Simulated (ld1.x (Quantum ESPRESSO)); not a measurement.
# Pseudopotential generation for K: PAW, PBEsol

Aim: build the potential from the settings below, then test how well it stands in for the atom: other configurations, scattering, ghost states and the plane-wave cutoff that it needs.

The numbers are computed with ld1.x (Quantum ESPRESSO) 7.5 (PBEsol, scalar-relativistic, spin-unpolarised reference atom).

### Step 1. The design

The settings as typed:

```
element                 : potassium (K, Z = 19)
type                    : PAW
frozen core             : [Ne]
valence charge          : 9
reference configuration : 3s2 3p6 4s1 4p0
partial waves           : 3s (bound): rcut 1.75, rcutus 1.95 bohr; 4s (bound): rcut 1.75, rcutus 1.95 bohr; 3p (bound): rcut 2.00, rcutus 2.55 bohr; 4p (bound, empty): rcut 2.00, rcutus 2.55 bohr; 3d channel at 0.05 Ry: rcut 2.00, rcutus 2.45 bohr; 3d channel at 2.7 Ry: rcut 2.00, rcutus 2.45 bohr
local potential         : all-electron potential smoothed inside 1.90 bohr (lloc = -1)
core correction         : a·sin(br)/r model core inside 1.70 bohr
augmentation charge     : BESSEL, radius 1.70 bohr
```

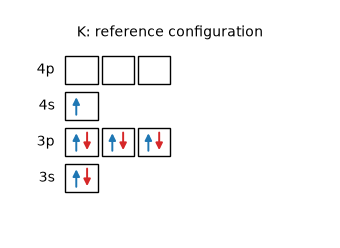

The outer shells as boxes. The arrows follow Hund's rule for the drawing; the calculation itself is spin-unpolarised.

The nodes and maxima of the atom's own shells, from an earlier all-electron run, set the scale for the radii.

All-electron outer shells of the reference configuration (PBEsol, scalar-relativistic, ld1.x):

```
shell  level (eV)  outermost node (bohr)  outermost maximum (bohr)
   2s     -352.86                   0.11                      0.32
   2p     -279.90                      –                      0.26
   3s      -35.27                   0.48                      1.08
   3p      -18.80                   0.45                      1.15
   4s       -2.30                   1.59                      4.23
   4p       -0.79                   1.88                      5.71
```

### Step 2. Generation

K.in

```
 &input
   title='K', zed=19., rel=1, dft='PBESOL', iswitch=3,
   config='[Ar] 3d-2 4s1 4p0',
   nld=3, rlderiv=2.75, eminld=-5.0, emaxld=5.0, deld=0.02
 /
 &inputp
   pseudotype=3, lpaw=.true., tm=.true., lloc=-1, rcloc=1.90,
   nlcc=.true., rcore=1.70,
   which_augfun='BESSEL', rmatch_augfun=1.70,
   file_pseudopw='K.UPF', file_wfcaegen='ae.wfc', file_wfcncgen='nc.wfc', file_beta='beta', file_chi='chi', file_wfcusgen='us.wfc'
 /
6
3S  1  0   2.00   0.00  1.75  1.95  0.0
4S  2  0   1.00   0.00  1.75  1.95  0.0
3P  2  1   6.00   0.00  2.00  2.55  0.0
4P  3  1   0.00   0.00  2.00  2.55  0.0
3D  3  2  -2.00   0.05  2.00  2.45  0.0
3D  3  2  -2.00   2.70  2.00  2.45  0.0
 &test
   configts(1)='3s2 3p6 4s1 4p0'
 /
```

Run with:

```console
ld1.x < K.in > K.out
```

What the program wrote to K.out (without the banner and most projector matrices):

```text
     Program LD1 v.7.5
     --------------------------- All-electron run ----------------------------

     K
     scalar relativistic calculation

     atomic number is 19.00
     dft =PBESOL   lsd =0 sic =0 latt =0  beta=0.20 tr2=1.0E-14
     Exchange-correlation= PBESOL
                           (   1   4  10   8   0   0   0)
     mesh =1165 r(mesh) = 100.03909 a.u. xmin = -7.00 dx = 0.01250
     1 Ry =  13.60569312 eV, c = 137.03599908

     n l     nl                  e(Ry)          e(Ha)          e(eV)
     1 0     1S 1( 2.00)      -258.5105      -129.2553     -3517.2149
     2 0     2S 1( 2.00)       -25.9349       -12.9675      -352.8625
     2 1     2P 1( 6.00)       -20.5724       -10.2862      -279.9020
     3 0     3S 1( 2.00)        -2.5921        -1.2960       -35.2669
     3 1     3P 1( 6.00)        -1.3816        -0.6908       -18.7971
     4 0     4S 1( 1.00)        -0.1691        -0.0846        -2.3011
     4 1     4P 1( 0.00)        -0.0584        -0.0292        -0.7947

     final scf error:  5.7E-15 reached in  26 iterations

     Etot =   -1202.570258 Ry,    -601.285129 Ha,  -16361.801890 eV

     Ekin =    1209.590518 Ry,     604.795259 Ha,   16457.317391 eV
     Encl =   -2863.646898 Ry,   -1431.823449 Ha,  -38961.900909 eV
     Eh   =     516.546269 Ry,     258.273135 Ha,    7027.970025 eV
     Exc  =     -65.060147 Ry,     -32.530074 Ha,    -885.188397 eV

     normalization and overlap integrals

     s(1S/1S) =  1.000000  <r> =   0.0811  <r2> =    0.0089  r(max) =   0.0533
     s(2S/2S) =  1.000000  <r> =   0.3881  <r2> =    0.1786  r(max) =   0.3184
     s(2P/2P) =  1.000000  <r> =   0.3508  <r2> =    0.1527  r(max) =   0.2640
     s(3S/3S) =  1.000000  <r> =   1.2696  <r2> =    1.8680  r(max) =   1.0839
     s(3P/3P) =  1.000000  <r> =   1.4351  <r2> =    2.4512  r(max) =   1.1538
     s(4S/4S) =  1.000000  <r> =   5.0250  <r2> =   29.1577  r(max) =   4.2336
     s(4P/4P) =  1.000000  <r> =   7.0721  <r2> =   58.2879  r(max) =   5.7148

     ------------------------ End of All-electron run ------------------------

     --------------------- Generating PAW atomic setup --------------------

      Generating local potential from pseudized AE potential:
      Matching radius rcloc =   1.9000

      Local pseudo, rcloc= 1.879 Estimated cut-off energy=     7.01 Ry

      Computing core charge for nlcc:

       r > 1.72 : true rho core
       r < 1.72 : rho core = a sin(br)/r    a=   0.00  b=   1.71

      Integrated core pseudo-charge :   0.00
      Wfc-us  3S rcutus= 1.926  Estimated cut-off energy=    14.20 Ry
      Wfc-us  4S rcutus= 1.926  Estimated cut-off energy=    28.12 Ry
      Wfc-us  3P rcutus= 2.536  Estimated cut-off energy=    13.16 Ry
      Wfc-us  4P rcutus= 2.536  Estimated cut-off energy=    24.82 Ry
      Wfc-us  3D rcutus= 2.473  Estimated cut-off energy=    17.99 Ry
      Wfc-us  3D rcutus= 2.473  Estimated cut-off energy=    17.16 Ry

     Required augmentation: BESSEL   radius:    1.700000
     Suggested rho cutoff for augmentation:  33.51 Ry

     Estimated PAW energy = -111.294855 Ryd

     The PAW screened D coefficients
     2.16074     0.71299     0.00000     0.00000     0.00000     0.00000
     0.71299     0.18826     0.00000     0.00000     0.00000     0.00000
     0.00000     0.00000    -0.81320     0.06229     0.00000     0.00000
     0.00000     0.00000     0.06229    -0.03043     0.00000     0.00000
     0.00000     0.00000     0.00000     0.00000    -0.08261     0.02540
     0.00000     0.00000     0.00000     0.00000     0.02540     0.48744

     The PAW descreened D coefficients (US)
     0.94808     0.14964     0.00000     0.00000     0.00000     0.00000
     0.14964    -0.01825     0.00000     0.00000     0.00000     0.00000
     0.00000     0.00000     2.21983    -0.25522     0.00000     0.00000
     0.00000     0.00000    -0.25522    -0.35349     0.00000     0.00000
     0.00000     0.00000     0.00000     0.00000     0.40083     0.92190
     0.00000     0.00000     0.00000     0.00000     0.92190     1.58218

     ------------------- End of pseudopotential generation -------------------

     [... the all-electron block is printed once more ...]


     Computing logarithmic derivative in   2.75063
     Computing logarithmic derivative in   2.75063
     Computing the partial wave expansion
     R is outside the sphere for l=    0 j= 0.00
     R is outside the sphere for l=    0 j= 0.00
     R is outside the sphere for l=    1 j= 0.00
     R is outside the sphere for l=    1 j= 0.00
     R is outside the sphere for l=    2 j= 0.00
     R is outside the sphere for l=    2 j= 0.00

     ---------------------- Testing the pseudopotential ----------------------

     K
     scalar relativistic calculation

     atomic number is 19.00   valence charge is  9.00
     dft = SLA  PW   PSX  PSC   lsd =0 sic =0 latt =0  beta=0.20 tr2=1.0E-14
     mesh =1165 r(mesh) = 100.03909 xmin = -7.00 dx = 0.01250

     n l     nl             e AE (Ry)        e PS (Ry)    De AE-PS (Ry)
     1 0     3S   1( 2.00)       -2.59207       -2.59206       -0.00001
     2 1     3P   1( 6.00)       -1.38156       -1.38155       -0.00001
     2 0     4S   1( 1.00)       -0.16913       -0.16913       -0.00000
     3 1     4P   1( 0.00)       -0.05841       -0.05841       -0.00000

     eps = 2.4E-15  iter =  9

     Etot =   -1202.570258 Ry,    -601.285129 Ha,  -16361.801890 eV
     Etotps =  -111.294851 Ry,     -55.647426 Ha,   -1514.243596 eV

     Ekin =      69.900672 Ry,      34.950336 Ha,     951.047086 eV
     Encl =    -161.690517 Ry,     -80.845259 Ha,   -2199.911562 eV
     Ehrt =      45.555172 Ry,      22.777586 Ha,     619.809686 eV
     Ecxc =     -65.060177 Ry,     -32.530089 Ha,    -885.188806 eV
     (Ecc =      -0.000155 Ry,      -0.000077 Ha,      -0.002105 eV)

     ---------------------- End of pseudopotential test ----------------------
```

It took 2.3 s on 1 thread of Neoverse-V1, shared host. (Generation and the later configuration tests together.)

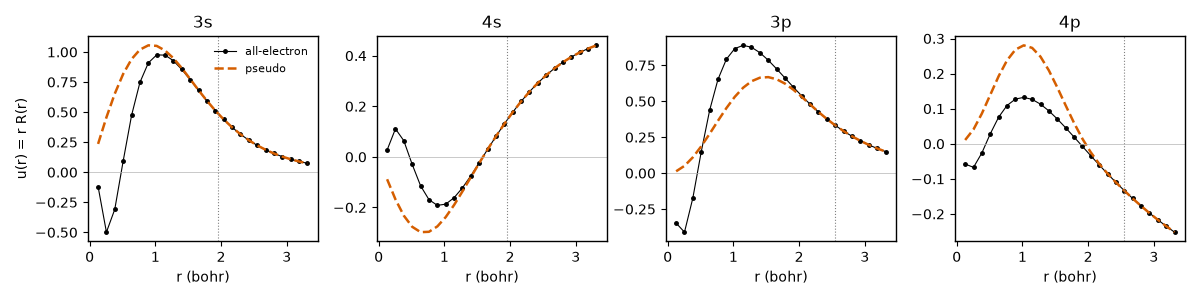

Bound waves of the atom and their pseudo partners (3s, 4s, 3p, 4p), with the matching radii dotted. The curves join 26 sampled radii, too few to resolve the innermost nodes.

### Step 3. Testing the new file in other configurations

K.test.in

```
 &input
   title='K', zed=19., rel=1, dft='PBESOL', iswitch=2,
   config='[Ar] 3d-2 4s1 4p0'
 /
 &test
   file_pseudo='K.UPF', nconf=6,
   configts(1)='3s2 3p6 4s1 4p0',
   configts(2)='3s2 3p6 4s0 4p0',
   configts(3)='3s2 3p6 4s0.5 4p0',
   configts(4)='3s2 3p6 4s0 4p1',
   configts(5)='3s1 3p6 4s1 4p0',
   configts(6)='3s2 3p5 4s1 4p0'
 /
```

Run with:

```console
ld1.x < K.test.in > K.test.out
```

K.test.out, the pseudopotential blocks:

```text
     ---------------------- Testing the pseudopotential ----------------------

     K
     scalar relativistic calculation

     atomic number is 19.00   valence charge is  9.00
     dft =SLA  PW   PSX  PSC   lsd =0 sic =0 latt =0  beta=0.20 tr2=1.0E-14
     mesh =1165 r(mesh) = 100.03909 xmin = -7.00 dx = 0.01250

     n l     nl             e AE (Ry)        e PS (Ry)    De AE-PS (Ry)
     1 0     3S   1( 2.00)       -2.59207       -2.59206       -0.00001
     2 1     3P   1( 6.00)       -1.38156       -1.38155       -0.00001
     2 0     4S   1( 1.00)       -0.16913       -0.16913       -0.00000
     3 1     4P   1( 0.00)       -0.05841       -0.05841       -0.00000

     eps = 9.5E-15  iter = 10

     Etot =   -1202.570258 Ry,    -601.285129 Ha,  -16361.801890 eV
     Etotps =  -111.294854 Ry,     -55.647427 Ha,   -1514.243626 eV

     Ekin =      69.900675 Ry,      34.950337 Ha,     951.047133 eV
     Encl =    -161.690524 Ry,     -80.845262 Ha,   -2199.911647 eV
     Ehrt =      45.555173 Ry,      22.777586 Ha,     619.809700 eV
     Ecxc =     -65.060178 Ry,     -32.530089 Ha,    -885.188811 eV
     (Ecc =      -0.000155 Ry,      -0.000077 Ha,      -0.002105 eV)

     ---------------------- End of pseudopotential test ----------------------

     ---------------------- Testing the pseudopotential ----------------------

     K
     [...]
     n l     nl             e AE (Ry)        e PS (Ry)    De AE-PS (Ry)
     1 0     3S   1( 2.00)       -3.03828       -3.03821       -0.00007
     2 1     3P   1( 6.00)       -1.82492       -1.82487       -0.00005
     2 0     4S   1( 0.00)       -0.44603       -0.44603       -0.00000
     3 1     4P   1( 0.00)       -0.26939       -0.27573        0.00635  !

     eps = 1.0E-14  iter = 13

     Etot =   -1202.260299 Ry,    -601.130150 Ha,  -16357.584684 eV
     Etotps =  -110.984886 Ry,     -55.492443 Ha,   -1510.026304 eV
     dEtot_ae =       0.309959 Ry
     dEtot_ps =       0.309967 Ry,   Delta E=      -0.000008 Ry

     [...]
     ---------------------- End of pseudopotential test ----------------------

     ---------------------- Testing the pseudopotential ----------------------

     K
     [...]
     n l     nl             e AE (Ry)        e PS (Ry)    De AE-PS (Ry)
     1 0     3S   1( 2.00)       -2.79864       -2.79863       -0.00001
     2 1     3P   1( 6.00)       -1.58723       -1.58722       -0.00001
     2 0     4S   1( 0.50)       -0.30858       -0.30858       -0.00000
     3 1     4P   1( 0.00)       -0.17176       -0.17216        0.00040

     eps = 7.0E-15  iter = 18

     Etot =   -1202.451145 Ry,    -601.225572 Ha,  -16360.181272 eV
     Etotps =  -111.175734 Ry,     -55.587867 Ha,   -1512.622924 eV
     dEtot_ae =       0.119113 Ry
     dEtot_ps =       0.119119 Ry,   Delta E=      -0.000006 Ry

     [...]
     ---------------------- End of pseudopotential test ----------------------

     ---------------------- Testing the pseudopotential ----------------------

     K
     [...]
     n l     nl             e AE (Ry)        e PS (Ry)    De AE-PS (Ry)
     1 0     3S   1( 2.00)       -2.70245       -2.69748       -0.00497
     2 1     3P   1( 6.00)       -1.49023       -1.48569       -0.00454
     2 0     4S   1( 0.00)       -0.21396       -0.21274       -0.00122
     3 1     4P   1( 1.00)       -0.10042       -0.10013       -0.00029

     eps = 9.6E-15  iter = 19

     Etot =   -1202.458727 Ry,    -601.229363 Ha,  -16360.284430 eV
     Etotps =  -111.183610 Ry,     -55.591805 Ha,   -1512.730075 eV
     dEtot_ae =       0.111531 Ry
     dEtot_ps =       0.111244 Ry,   Delta E=       0.000287 Ry

     [...]
     ---------------------- End of pseudopotential test ----------------------
```

2 tests gave no usable energy difference (3s1 3p6 4s1 4p0; 3s2 3p5 4s1 4p0); the test run stopped with "negative rho".

Energies count from the reference configuration 3s2 3p6 4s1 4p0; the error is all-electron less pseudo. The frozen-core shift comes from a second all-electron run, not shown, with the core orbitals held at their reference shape; it is that run's ΔE less the relaxed one.

| valence configuration | charge | ΔE all-electron (eV) | error AE − PS (meV) | frozen-core shift (meV) |
| --- | --- | --- | --- | --- |
| 3s2 3p6 4s0 4p0 | +1 | 4.217 | -0.1 | 0.0 |
| 3s2 3p6 4s0.5 4p0 | +0.5 | 1.621 | -0.1 | 0.0 |
| 3s2 3p6 4s0 4p1 | 0 | 1.517 | +3.9 | 0.0 |

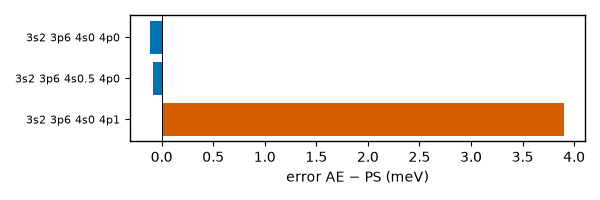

Error of the potential in each test configuration.

### Step 4. Logarithmic derivatives

Taken from the files of the generation run. The phase is arctan(r·u′/u) with u = r·R, unwrapped, with energies in Ry. A pole is an energy at which the radial function vanishes at the test radius. The pseudo phase is shifted by a multiple of π to meet the all-electron one at the reference energy. Levels narrower than the energy grid can be missing from the poles. Left out: p, where the overlap operator is not positive , so their phases aren't trusted. The last column is the largest difference on the grid between −1 and +1 Ry.

| channel | radius (bohr) | reference (Ry) | poles AE | poles PS | window around the reference with phases within 0.05 rad (Ry) | largest difference near zero (rad) |
| --- | --- | --- | --- | --- | --- | --- |
| s | 2.75 | -0.17 | -2.50, 3.25 | -2.50, 3.30 | the whole range | 0.002 |
| d | 2.75 | 0.05 | 0.78 | 0.78, 4.70 | below 4.9 | 0.004 |

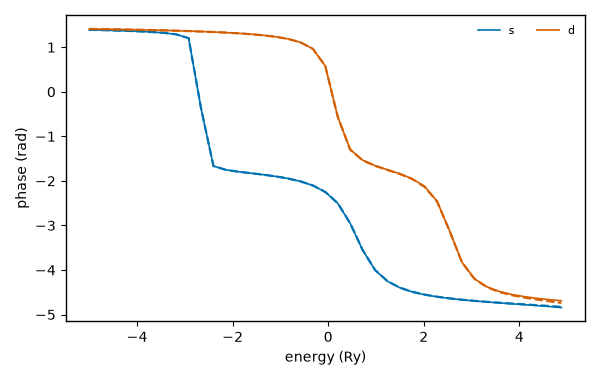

Phases by channel: all-electron solid, pseudo dashed.

### Step 5. Plane-wave convergence, by spherical Bessel functions

This step uses the generator's waves and projectors in a separate script. Basis: spherical Bessel functions vanishing at 20 bohr, q² up to the cutoff; potential fixed at the reference.

No cutoffs are read. The overlap operator is not positive in p (lowest eigenvalue -2.485), so the test is not defined there. The ghost test is not conclusive.

### Step 6. What came out

| quantity | value |
| --- | --- |
| cutoffs | not determined |
| bound ghosts | not determined |
| largest test error (AE − PS) | +3.9 meV, for 3s2 3p6 4s0 4p1 (2 tests unsolved) |
| largest phase difference near zero energy, channels read | 0.004 rad |
| lowest eigenvalue of the overlap (Bessel basis) | -2.485 (p) |

In words: The overlap operator is not positive definite in p, so a plane-wave run would break down once the basis is large enough. The worst unpolarised test, 3s2 3p6 4s0 4p1, is off by 3.9 meV on 1.5 eV; by total energies transferability rates as very good where solved. The test run broke off, so later configurations gave nothing; the verdict rests on few tests. No cutoffs are read. Ghosts could not be judged. Near zero energy the phases of the channels with partial waves that could be evaluated agree within 0.004 rad. These are tests on the free atom; a crystal test is still owed.
